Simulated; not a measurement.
## Run report: C$_{3}$H$_{8}$BFSi, molecular dynamics (part 1 of 5)

System: C$_{3}$H$_{8}$BFSi.
Method: RKS B3LYP/STO-3G.

It belongs to a series of runs on one base structure; here: dynamics from the start. Figures and captions count atoms from 1; the log counts them from 0 in places.

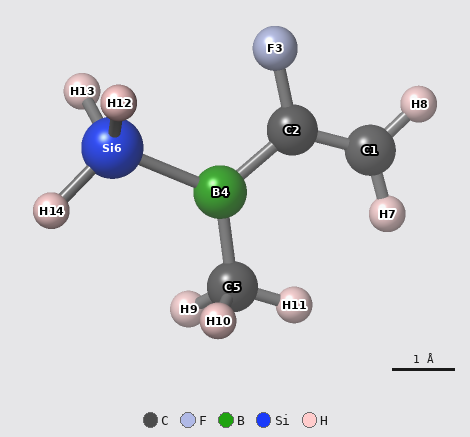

Figure 1. The input geometry (ball-and-stick view, seen at a tilt; atoms are numbered from 1 in the order of the input). Bond lengths as drawn: B–C 1.57 to 1.58 Å, B–Si 1.98 Å, C–C 1.37 Å, C–F 1.38 Å, C–H 1.09 to 1.10 Å and H–Si 1.44 to 1.45 Å.

**Input file**
```yaml
crystal:
  periodic: [false, false, false]
  atoms:
    - { symbol: C, position_ang: [-2.329658, -0.383814, 0.272657] }
    - { symbol: C, position_ang: [-1.081721, -0.177583, 0.789067] }
    - { symbol: F, position_ang: [-0.945822, -0.149314, 2.165977] }
    - { symbol: B, position_ang: [0.220192, 0.033383, -0.05716] }
    - { symbol: C, position_ang: [0.18714, 0.022357, -1.635997] }
    - { symbol: Si, position_ang: [1.915965, 0.316547, 0.924761] }
    - { symbol: H, position_ang: [-2.494454, -0.41519, -0.809059] }
    - { symbol: H, position_ang: [-3.210807, -0.525449, 0.912613] }
    - { symbol: H, position_ang: [0.890899, -0.732658, -2.026454] }
    - { symbol: H, position_ang: [0.550672, 0.989974, -2.023935] }
    - { symbol: H, position_ang: [-0.797364, -0.170019, -2.083802] }
    - { symbol: H, position_ang: [1.813868, 1.452499, 1.814758] }
    - { symbol: H, position_ang: [2.228581, -0.838007, 1.73908] }
    - { symbol: H, position_ang: [3.039508, 0.547975, 0.046493] }
basis:
  gaussian: { orbitals: STO-3G }
hamiltonian:
  xc: b3lyp
md:
  timestep: 0.25
  n_steps: 511
  ensemble: nve
  temperature: 400.0
  initial_velocities: maxwell_boltzmann
  seed: 429401
scf:
  lower_state_search: "off"
```

Launch command:
```bash
dft run input.yaml --threads 1 --pin off --max-ram 2048MiB --backend cpu --events-out ev --progress --plain --runs-dir out
```

**Log**
```
Engine: dft, aarch64-unknown-linux-gnu
Functional definition: B3LYP
  parameter a0 = 0.2
  parameter ax = 0.72
  parameter ac = 0.81
  exchange = (1 - a0 - ax)*slater_x + ax*b88_x + a0*exact_x
  correlation = (1 - ac)*vwn_rpa_c + ac*lyp_c
these checks for a lower state are left out or cut short: stability, starts, cluster_reference, orbital_swaps, neighbouring_geometries, increment
611 factors; integrals over basis functions are off by at most 2.5e-5 eV
mean field evaluation 1: about -14333.1061 eV, gradient 1.6e1 eV
mean field evaluation 2: about -14332.9957 eV, gradient 1.8e1 eV
mean field evaluation 4: about -14333.9745 eV, gradient 1.4e0 eV
mean field evaluation 8: about -14333.8793 eV, gradient 3.1e-2 eV
mean field -14333.87934787 eV, -526.7603501817 hartree, gradient 7.1e-6 eV, S^2 0.000000; 0 other end points of the search recorded, 0 dependent functions left out
the calculation of the forces begins
reference -14333.87956599 eV, -526.7603581976 hartree; 27, 27 occupied and 15, 15 virtual orbitals, 611 factors
md step     0: t =     0.00 fs  T =   400.0 K  F+E_penalty+E_count = -14333.87934787 eV  E_kin = 0.620448 eV  conserved = -14333.25889987 eV  (13 SCF iters)
these checks for a lower state are left out or cut short: stability, starts, cluster_reference, orbital_swaps, neighbouring_geometries, increment
611 factors; integrals over basis functions are off by at most 2.5e-5 eV
mean field evaluation 16: about -14333.9781 eV, gradient 3.8e-1 eV
mean field -14333.87597939 eV, -526.7602263923 hartree, gradient 3.5e-6 eV, S^2 0.000000; 0 other end points of the search recorded, 0 dependent functions left out
the calculation of the forces begins
reference -14333.87619766 eV, -526.7602344137 hartree; 27, 27 occupied and 15, 15 virtual orbitals, 611 factors
md step     1: t =     0.25 fs  T =   397.8 K  F+E_penalty+E_count = -14333.87597939 eV  E_kin = 0.617086 eV  conserved = -14333.25889308 eV  (13 SCF iters)
[... from here on the SCF iterations and repeated set-up lines of each step are left out, up to the last step ...]
md step     2: t =     0.50 fs  T =   391.4 K  F+E_penalty+E_count = -14333.86604464 eV  E_kin = 0.607177 eV  conserved = -14333.25886720 eV  (13 SCF iters)
md step     3: t =     0.75 fs  T =   381.1 K  F+E_penalty+E_count = -14333.84996873 eV  E_kin = 0.591145 eV  conserved = -14333.25882396 eV  (13 SCF iters)
md step     4: t =     1.00 fs  T =   367.3 K  F+E_penalty+E_count = -14333.82844927 eV  E_kin = 0.569682 eV  conserved = -14333.25876679 eV  (13 SCF iters)
md step     5: t =     1.25 fs  T =   350.5 K  F+E_penalty+E_count = -14333.80240504 eV  E_kin = 0.543706 eV  conserved = -14333.25869937 eV  (13 SCF iters)
md step     6: t =     1.50 fs  T =   331.6 K  F+E_penalty+E_count = -14333.77291580 eV  E_kin = 0.514290 eV  conserved = -14333.25862616 eV  (13 SCF iters)
md step     7: t =     1.75 fs  T =   311.1 K  F+E_penalty+E_count = -14333.74115476 eV  E_kin = 0.482603 eV  conserved = -14333.25855132 eV  (13 SCF iters)
md step     8: t =     2.00 fs  T =   290.0 K  F+E_penalty+E_count = -14333.70832150 eV  E_kin = 0.449843 eV  conserved = -14333.25847879 eV  (13 SCF iters)
md step     9: t =     2.25 fs  T =   268.9 K  F+E_penalty+E_count = -14333.67557875 eV  E_kin = 0.417166 eV  conserved = -14333.25841229 eV  (13 SCF iters)
md step    10: t =     2.50 fs  T =   248.6 K  F+E_penalty+E_count = -14333.64399527 eV  E_kin = 0.385641 eV  conserved = -14333.25835434 eV  (13 SCF iters)
md step    11: t =     2.75 fs  T =   229.6 K  F+E_penalty+E_count = -14333.61450058 eV  E_kin = 0.356193 eV  conserved = -14333.25830723 eV  (14 SCF iters)
md step    12: t =     3.00 fs  T =   212.5 K  F+E_penalty+E_count = -14333.58784972 eV  E_kin = 0.329577 eV  conserved = -14333.25827271 eV  (14 SCF iters)
md step    13: t =     3.25 fs  T =   197.5 K  F+E_penalty+E_count = -14333.56459941 eV  E_kin = 0.306349 eV  conserved = -14333.25825083 eV  (14 SCF iters)
md step    14: t =     3.50 fs  T =   184.9 K  F+E_penalty+E_count = -14333.54509932 eV  E_kin = 0.286858 eV  conserved = -14333.25824176 eV  (14 SCF iters)
md step    15: t =     3.75 fs  T =   174.9 K  F+E_penalty+E_count = -14333.52949231 eV  E_kin = 0.271247 eV  conserved = -14333.25824488 eV  (14 SCF iters)
md step    16: t =     4.00 fs  T =   167.3 K  F+E_penalty+E_count = -14333.51772658 eV  E_kin = 0.259468 eV  conserved = -14333.25825899 eV  (14 SCF iters)
md step    17: t =     4.25 fs  T =   162.0 K  F+E_penalty+E_count = -14333.50957673 eV  E_kin = 0.251295 eV  conserved = -14333.25828199 eV  (14 SCF iters)
md step    18: t =     4.50 fs  T =   158.8 K  F+E_penalty+E_count = -14333.50467433 eV  E_kin = 0.246363 eV  conserved = -14333.25831176 eV  (14 SCF iters)
md step    19: t =     4.75 fs  T =   157.4 K  F+E_penalty+E_count = -14333.50254377 eV  E_kin = 0.244198 eV  conserved = -14333.25834579 eV  (14 SCF iters)
md step    20: t =     5.00 fs  T =   157.5 K  F+E_penalty+E_count = -14333.50264387 eV  E_kin = 0.244263 eV  conserved = -14333.25838132 eV  (14 SCF iters)
md step    21: t =     5.25 fs  T =   158.6 K  F+E_penalty+E_count = -14333.50441252 eV  E_kin = 0.245997 eV  conserved = -14333.25841549 eV  (14 SCF iters)
md step    22: t =     5.50 fs  T =   160.4 K  F+E_penalty+E_count = -14333.50731224 eV  E_kin = 0.248867 eV  conserved = -14333.25844558 eV  (14 SCF iters)
md step    23: t =     5.75 fs  T =   162.7 K  F+E_penalty+E_count = -14333.51087392 eV  E_kin = 0.252405 eV  conserved = -14333.25846919 eV  (15 SCF iters)
md step    24: t =     6.00 fs  T =   165.2 K  F+E_penalty+E_count = -14333.51473490 eV  E_kin = 0.256250 eV  conserved = -14333.25848440 eV  (14 SCF iters)
md step    25: t =     6.25 fs  T =   167.7 K  F+E_penalty+E_count = -14333.51866840 eV  E_kin = 0.260178 eV  conserved = -14333.25849012 eV  (15 SCF iters)
md step    26: t =     6.50 fs  T =   170.3 K  F+E_penalty+E_count = -14333.52259951 eV  E_kin = 0.264113 eV  conserved = -14333.25848627 eV  (15 SCF iters)
md step    27: t =     6.75 fs  T =   172.9 K  F+E_penalty+E_count = -14333.52660481 eV  E_kin = 0.268131 eV  conserved = -14333.25847388 eV  (15 SCF iters)
md step    28: t =     7.00 fs  T =   175.6 K  F+E_penalty+E_count = -14333.53089394 eV  E_kin = 0.272439 eV  conserved = -14333.25845536 eV  (15 SCF iters)
md step    29: t =     7.25 fs  T =   178.8 K  F+E_penalty+E_count = -14333.53577222 eV  E_kin = 0.277338 eV  conserved = -14333.25843389 eV  (14 SCF iters)
md step    30: t =     7.50 fs  T =   182.6 K  F+E_penalty+E_count = -14333.54158931 eV  E_kin = 0.283176 eV  conserved = -14333.25841337 eV  (14 SCF iters)
md step    31: t =     7.75 fs  T =   187.1 K  F+E_penalty+E_count = -14333.54867818 eV  E_kin = 0.290281 eV  conserved = -14333.25839750 eV  (14 SCF iters)
md step    32: t =     8.00 fs  T =   192.7 K  F+E_penalty+E_count = -14333.55729484 eV  E_kin = 0.298905 eV  conserved = -14333.25838960 eV  (14 SCF iters)
md step    33: t =     8.25 fs  T =   199.3 K  F+E_penalty+E_count = -14333.56756651 eV  E_kin = 0.309174 eV  conserved = -14333.25839203 eV  (14 SCF iters)
md step    34: t =     8.50 fs  T =   207.0 K  F+E_penalty+E_count = -14333.57945667 eV  E_kin = 0.321051 eV  conserved = -14333.25840550 eV  (14 SCF iters)
md step    35: t =     8.75 fs  T =   215.5 K  F+E_penalty+E_count = -14333.59275319 eV  E_kin = 0.334324 eV  conserved = -14333.25842920 eV  (14 SCF iters)
md step    36: t =     9.00 fs  T =   224.8 K  F+E_penalty+E_count = -14333.60707955 eV  E_kin = 0.348619 eV  conserved = -14333.25846090 eV  (14 SCF iters)
md step    37: t =     9.25 fs  T =   234.3 K  F+E_penalty+E_count = -14333.62192760 eV  E_kin = 0.363429 eV  conserved = -14333.25849827 eV  (14 SCF iters)
md step    38: t =     9.50 fs  T =   243.8 K  F+E_penalty+E_count = -14333.63670153 eV  E_kin = 0.378164 eV  conserved = -14333.25853756 eV  (14 SCF iters)
md step    39: t =     9.75 fs  T =   252.8 K  F+E_penalty+E_count = -14333.65077162 eV  E_kin = 0.392196 eV  conserved = -14333.25857578 eV  (14 SCF iters)
md step    40: t =    10.00 fs  T =   261.0 K  F+E_penalty+E_count = -14333.66352393 eV  E_kin = 0.404914 eV  conserved = -14333.25861011 eV  (14 SCF iters)
md step    41: t =    10.25 fs  T =   268.0 K  F+E_penalty+E_count = -14333.67440431 eV  E_kin = 0.415766 eV  conserved = -14333.25863846 eV  (14 SCF iters)
md step    42: t =    10.50 fs  T =   273.5 K  F+E_penalty+E_count = -14333.68295145 eV  E_kin = 0.424292 eV  conserved = -14333.25865962 eV  (14 SCF iters)
md step    43: t =    10.75 fs  T =   277.3 K  F+E_penalty+E_count = -14333.68881818 eV  E_kin = 0.430145 eV  conserved = -14333.25867289 eV  (14 SCF iters)
md step    44: t =    11.00 fs  T =   279.2 K  F+E_penalty+E_count = -14333.69178258 eV  E_kin = 0.433104 eV  conserved = -14333.25867825 eV  (14 SCF iters)
md step    45: t =    11.25 fs  T =   279.2 K  F+E_penalty+E_count = -14333.69174972 eV  E_kin = 0.433074 eV  conserved = -14333.25867618 eV  (14 SCF iters)
md step    46: t =    11.50 fs  T =   277.3 K  F+E_penalty+E_count = -14333.68874628 eV  E_kin = 0.430079 eV  conserved = -14333.25866711 eV  (14 SCF iters)
md step    47: t =    11.75 fs  T =   273.5 K  F+E_penalty+E_count = -14333.68291127 eV  E_kin = 0.424259 eV  conserved = -14333.25865186 eV  (14 SCF iters)
md step    48: t =    12.00 fs  T =   268.1 K  F+E_penalty+E_count = -14333.67448234 eV  E_kin = 0.415851 eV  conserved = -14333.25863124 eV  (14 SCF iters)
md step    49: t =    12.25 fs  T =   261.2 K  F+E_penalty+E_count = -14333.66378067 eV  E_kin = 0.405175 eV  conserved = -14333.25860607 eV  (14 SCF iters)
md step    50: t =    12.50 fs  T =   253.1 K  F+E_penalty+E_count = -14333.65119514 eV  E_kin = 0.392617 eV  conserved = -14333.25857823 eV  (14 SCF iters)
md step    51: t =    12.75 fs  T =   244.1 K  F+E_penalty+E_count = -14333.63716290 eV  E_kin = 0.378614 eV  conserved = -14333.25854872 eV  (14 SCF iters)
md step    52: t =    13.00 fs  T =   234.4 K  F+E_penalty+E_count = -14333.62215218 eV  E_kin = 0.363634 eV  conserved = -14333.25851822 eV  (14 SCF iters)
md step    53: t =    13.25 fs  T =   224.5 K  F+E_penalty+E_count = -14333.60664514 eV  E_kin = 0.348157 eV  conserved = -14333.25848790 eV  (14 SCF iters)
md step    54: t =    13.50 fs  T =   214.5 K  F+E_penalty+E_count = -14333.59112012 eV  E_kin = 0.332661 eV  conserved = -14333.25845898 eV  (14 SCF iters)
md step    55: t =    13.75 fs  T =   204.8 K  F+E_penalty+E_count = -14333.57603479 eV  E_kin = 0.317603 eV  conserved = -14333.25843223 eV  (14 SCF iters)
md step    56: t =    14.00 fs  T =   195.6 K  F+E_penalty+E_count = -14333.56181160 eV  E_kin = 0.303403 eV  conserved = -14333.25840830 eV  (14 SCF iters)
md step    57: t =    14.25 fs  T =   187.2 K  F+E_penalty+E_count = -14333.54882582 eV  E_kin = 0.290438 eV  conserved = -14333.25838826 eV  (14 SCF iters)
md step    58: t =    14.50 fs  T =   179.9 K  F+E_penalty+E_count = -14333.53739532 eV  E_kin = 0.279022 eV  conserved = -14333.25837288 eV  (14 SCF iters)
md step    59: t =    14.75 fs  T =   173.7 K  F+E_penalty+E_count = -14333.52777359 eV  E_kin = 0.269412 eV  conserved = -14333.25836111 eV  (13 SCF iters)
md step    60: t =    15.00 fs  T =   168.8 K  F+E_penalty+E_count = -14333.52015205 eV  E_kin = 0.261799 eV  conserved = -14333.25835321 eV  (13 SCF iters)
md step    61: t =    15.25 fs  T =   165.2 K  F+E_penalty+E_count = -14333.51466207 eV  E_kin = 0.256314 eV  conserved = -14333.25834842 eV  (13 SCF iters)
md step    62: t =    15.50 fs  T =   163.1 K  F+E_penalty+E_count = -14333.51138551 eV  E_kin = 0.253039 eV  conserved = -14333.25834637 eV  (13 SCF iters)
md step    63: t =    15.75 fs  T =   162.5 K  F+E_penalty+E_count = -14333.51036652 eV  E_kin = 0.252021 eV  conserved = -14333.25834582 eV  (14 SCF iters)
md step    64: t =    16.00 fs  T =   163.3 K  F+E_penalty+E_count = -14333.51162749 eV  E_kin = 0.253282 eV  conserved = -14333.25834579 eV  (14 SCF iters)
md step    65: t =    16.25 fs  T =   165.6 K  F+E_penalty+E_count = -14333.51518256 eV  E_kin = 0.256837 eV  conserved = -14333.25834564 eV  (14 SCF iters)
md step    66: t =    16.50 fs  T =   169.4 K  F+E_penalty+E_count = -14333.52104634 eV  E_kin = 0.262701 eV  conserved = -14333.25834533 eV  (14 SCF iters)
md step    67: t =    16.75 fs  T =   174.6 K  F+E_penalty+E_count = -14333.52923318 eV  E_kin = 0.270888 eV  conserved = -14333.25834542 eV  (14 SCF iters)
md step    68: t =    17.00 fs  T =   181.4 K  F+E_penalty+E_count = -14333.53974536 eV  E_kin = 0.281398 eV  conserved = -14333.25834766 eV  (14 SCF iters)
md step    69: t =    17.25 fs  T =   189.7 K  F+E_penalty+E_count = -14333.55254691 eV  E_kin = 0.294193 eV  conserved = -14333.25835433 eV  (14 SCF iters)
md step    70: t =    17.50 fs  T =   199.3 K  F+E_penalty+E_count = -14333.56752733 eV  E_kin = 0.309159 eV  conserved = -14333.25836804 eV  (14 SCF iters)
md step    71: t =    17.75 fs  T =   210.2 K  F+E_penalty+E_count = -14333.58445993 eV  E_kin = 0.326068 eV  conserved = -14333.25839148 eV  (14 SCF iters)
md step    72: t =    18.00 fs  T =   222.1 K  F+E_penalty+E_count = -14333.60296306 eV  E_kin = 0.344537 eV  conserved = -14333.25842656 eV  (14 SCF iters)
md step    73: t =    18.25 fs  T =   234.7 K  F+E_penalty+E_count = -14333.62247459 eV  E_kin = 0.364001 eV  conserved = -14333.25847334 eV  (14 SCF iters)
md step    74: t =    18.50 fs  T =   247.4 K  F+E_penalty+E_count = -14333.64225055 eV  E_kin = 0.383720 eV  conserved = -14333.25853018 eV  (14 SCF iters)
md step    75: t =    18.75 fs  T =   259.7 K  F+E_penalty+E_count = -14333.66139210 eV  E_kin = 0.402799 eV  conserved = -14333.25859351 eV  (14 SCF iters)
md step    76: t =    19.00 fs  T =   270.9 K  F+E_penalty+E_count = -14333.67890259 eV  E_kin = 0.420244 eV  conserved = -14333.25865821 eV  (14 SCF iters)
md step    77: t =    19.25 fs  T =   280.5 K  F+E_penalty+E_count = -14333.69376841 eV  E_kin = 0.435050 eV  conserved = -14333.25871808 eV  (14 SCF iters)
md step    78: t =    19.50 fs  T =   287.7 K  F+E_penalty+E_count = -14333.70505381 eV  E_kin = 0.446287 eV  conserved = -14333.25876697 eV  (14 SCF iters)
md step    79: t =    19.75 fs  T =   292.2 K  F+E_penalty+E_count = -14333.71199543 eV  E_kin = 0.453195 eV  conserved = -14333.25879994 eV  (14 SCF iters)
md step    80: t =    20.00 fs  T =   293.5 K  F+E_penalty+E_count = -14333.71408205 eV  E_kin = 0.455269 eV  conserved = -14333.25881349 eV  (14 SCF iters)
md step    81: t =    20.25 fs  T =   291.6 K  F+E_penalty+E_count = -14333.71110954 eV  E_kin = 0.452304 eV  conserved = -14333.25880573 eV  (14 SCF iters)
md step    82: t =    20.50 fs  T =   286.5 K  F+E_penalty+E_count = -14333.70320532 eV  E_kin = 0.444428 eV  conserved = -14333.25877750 eV  (14 SCF iters)
md step    83: t =    20.75 fs  T =   278.6 K  F+E_penalty+E_count = -14333.69081787 eV  E_kin = 0.432086 eV  conserved = -14333.25873155 eV  (14 SCF iters)
md step    84: t =    21.00 fs  T =   268.2 K  F+E_penalty+E_count = -14333.67467596 eV  E_kin = 0.416004 eV  conserved = -14333.25867179 eV  (14 SCF iters)
md step    85: t =    21.25 fs  T =   256.0 K  F+E_penalty+E_count = -14333.65572475 eV  E_kin = 0.397121 eV  conserved = -14333.25860335 eV  (14 SCF iters)
md step    86: t =    21.50 fs  T =   242.7 K  F+E_penalty+E_count = -14333.63504532 eV  E_kin = 0.376513 eV  conserved = -14333.25853201 eV  (14 SCF iters)
md step    87: t =    21.75 fs  T =   229.1 K  F+E_penalty+E_count = -14333.61376697 eV  E_kin = 0.355304 eV  conserved = -14333.25846310 eV  (14 SCF iters)
md step    88: t =    22.00 fs  T =   215.7 K  F+E_penalty+E_count = -14333.59298190 eV  E_kin = 0.334581 eV  conserved = -14333.25840099 eV  (14 SCF iters)
md step    89: t =    22.25 fs  T =   203.3 K  F+E_penalty+E_count = -14333.57367039 eV  E_kin = 0.315320 eV  conserved = -14333.25834994 eV  (13 SCF iters)
md step    90: t =    22.50 fs  T =   192.3 K  F+E_penalty+E_count = -14333.55663896 eV  E_kin = 0.298326 eV  conserved = -14333.25831296 eV  (13 SCF iters)
md step    91: t =    22.75 fs  T =   183.2 K  F+E_penalty+E_count = -14333.54247759 eV  E_kin = 0.284186 eV  conserved = -14333.25829127 eV  (13 SCF iters)
md step    92: t =    23.00 fs  T =   176.2 K  F+E_penalty+E_count = -14333.53153777 eV  E_kin = 0.273253 eV  conserved = -14333.25828470 eV  (13 SCF iters)
md step    93: t =    23.25 fs  T =   171.3 K  F+E_penalty+E_count = -14333.52393006 eV  E_kin = 0.265638 eV  conserved = -14333.25829209 eV  (13 SCF iters)
md step    94: t =    23.50 fs  T =   168.4 K  F+E_penalty+E_count = -14333.51953932 eV  E_kin = 0.261227 eV  conserved = -14333.25831206 eV  (13 SCF iters)
md step    95: t =    23.75 fs  T =   167.4 K  F+E_penalty+E_count = -14333.51805198 eV  E_kin = 0.259710 eV  conserved = -14333.25834154 eV  (13 SCF iters)
md step    96: t =    24.00 fs  T =   168.0 K  F+E_penalty+E_count = -14333.51899711 eV  E_kin = 0.260619 eV  conserved = -14333.25837792 eV  (14 SCF iters)
md step    97: t =    24.25 fs  T =   169.8 K  F+E_penalty+E_count = -14333.52179123 eV  E_kin = 0.263373 eV  conserved = -14333.25841814 eV  (14 SCF iters)
md step    98: t =    24.50 fs  T =   172.3 K  F+E_penalty+E_count = -14333.52578803 eV  E_kin = 0.267328 eV  conserved = -14333.25845956 eV  (14 SCF iters)
md step    99: t =    24.75 fs  T =   175.2 K  F+E_penalty+E_count = -14333.53032683 eV  E_kin = 0.271828 eV  conserved = -14333.25849884 eV  (14 SCF iters)
md step   100: t =    25.00 fs  T =   178.1 K  F+E_penalty+E_count = -14333.53478219 eV  E_kin = 0.276249 eV  conserved = -14333.25853315 eV  (14 SCF iters)
md step   101: t =    25.25 fs  T =   180.5 K  F+E_penalty+E_count = -14333.53860962 eV  E_kin = 0.280050 eV  conserved = -14333.25855996 eV  (14 SCF iters)
md step   102: t =    25.50 fs  T =   182.3 K  F+E_penalty+E_count = -14333.54138775 eV  E_kin = 0.282811 eV  conserved = -14333.25857698 eV  (14 SCF iters)
md step   103: t =    25.75 fs  T =   183.3 K  F+E_penalty+E_count = -14333.54285592 eV  E_kin = 0.284274 eV  conserved = -14333.25858242 eV  (14 SCF iters)
md step   104: t =    26.00 fs  T =   183.3 K  F+E_penalty+E_count = -14333.54294405 eV  E_kin = 0.284369 eV  conserved = -14333.25857490 eV  (14 SCF iters)
md step   105: t =    26.25 fs  T =   182.6 K  F+E_penalty+E_count = -14333.54179237 eV  E_kin = 0.283239 eV  conserved = -14333.25855372 eV  (14 SCF iters)
md step   106: t =    26.50 fs  T =   181.3 K  F+E_penalty+E_count = -14333.53975709 eV  E_kin = 0.281237 eV  conserved = -14333.25851980 eV  (14 SCF iters)
md step   107: t =    26.75 fs  T =   179.8 K  F+E_penalty+E_count = -14333.53739517 eV  E_kin = 0.278920 eV  conserved = -14333.25847543 eV  (14 SCF iters)
md step   108: t =    27.00 fs  T =   178.6 K  F+E_penalty+E_count = -14333.53542635 eV  E_kin = 0.277002 eV  conserved = -14333.25842451 eV  (14 SCF iters)
md step   109: t =    27.25 fs  T =   178.1 K  F+E_penalty+E_count = -14333.53466965 eV  E_kin = 0.276297 eV  conserved = -14333.25837250 eV  (14 SCF iters)
md step   110: t =    27.50 fs  T =   179.0 K  F+E_penalty+E_count = -14333.53595655 eV  E_kin = 0.277631 eV  conserved = -14333.25832567 eV  (14 SCF iters)
md step   111: t =    27.75 fs  T =   181.6 K  F+E_penalty+E_count = -14333.54002974 eV  E_kin = 0.281739 eV  conserved = -14333.25829091 eV  (14 SCF iters)
md step   112: t =    28.00 fs  T =   186.4 K  F+E_penalty+E_count = -14333.54743780 eV  E_kin = 0.289164 eV  conserved = -14333.25827411 eV  (14 SCF iters)
md step   113: t =    28.25 fs  T =   193.5 K  F+E_penalty+E_count = -14333.55844405 eV  E_kin = 0.300165 eV  conserved = -14333.25827903 eV  (14 SCF iters)
md step   114: t =    28.50 fs  T =   202.9 K  F+E_penalty+E_count = -14333.57296569 eV  E_kin = 0.314659 eV  conserved = -14333.25830703 eV  (14 SCF iters)
md step   115: t =    28.75 fs  T =   214.2 K  F+E_penalty+E_count = -14333.59055423 eV  E_kin = 0.332198 eV  conserved = -14333.25835617 eV  (14 SCF iters)
md step   116: t =    29.00 fs  T =   226.9 K  F+E_penalty+E_count = -14333.61042429 eV  E_kin = 0.352003 eV  conserved = -14333.25842172 eV  (14 SCF iters)
```

Time and hardware: the B3LYP/STO-3G dynamics run behind this (14 atoms in its input) needed 32 min (wall time) on one thread of Arm Neoverse N1, with a peak memory of 0.11 GiB. The host was shared, so the time is rough. The program was a development build.
